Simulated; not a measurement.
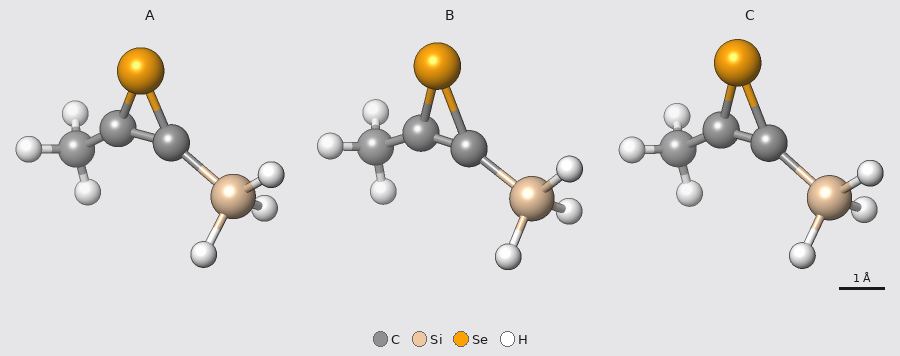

3 geometries from one relaxation of C₃H₆SeSi (coarse preliminary run), in shuffled order. Style: ball-and-stick. Shown at a tilt.

The start comes from a force field.

Theory: RKS PBE-D4/def2-SVP. Settings: force threshold 0.03 eV/Å; at most 200 steps.

### Order the frames from highest to lowest energy.

A, C, B. They are steps 0, 2, 7, at +31.3 kcal/mol, +0.77 kcal/mol relative to the last. After 7 geometry steps the energy has fallen by 31.3 kcal/mol. Largest force component: 6.4 eV/Å at the start, 0.01 eV/Å at the end. The atom that moves furthest after the best rigid fit is a C atom (0.16 Å). By element the largest moves are C 0.16 Å, Se 0.14 Å, H 0.13 Å, Si 0.07 Å. Near-neighbour distances that change, for instance: C–Se 1.806 → 2.065 Å, C–Se 1.816 → 1.973 Å, C–C 1.433 → 1.305 Å, H–Si 1.394 → 1.499 Å. Bond angles that change, for instance: C–C–Se 148.7° → 135.7°, C–Se–C 46.6° → 37.6°, C–C–Se 66.3° → 75.0°. The run took 9 s on 4 threads of Intel Xeon Platinum 8488C, on a shared host.
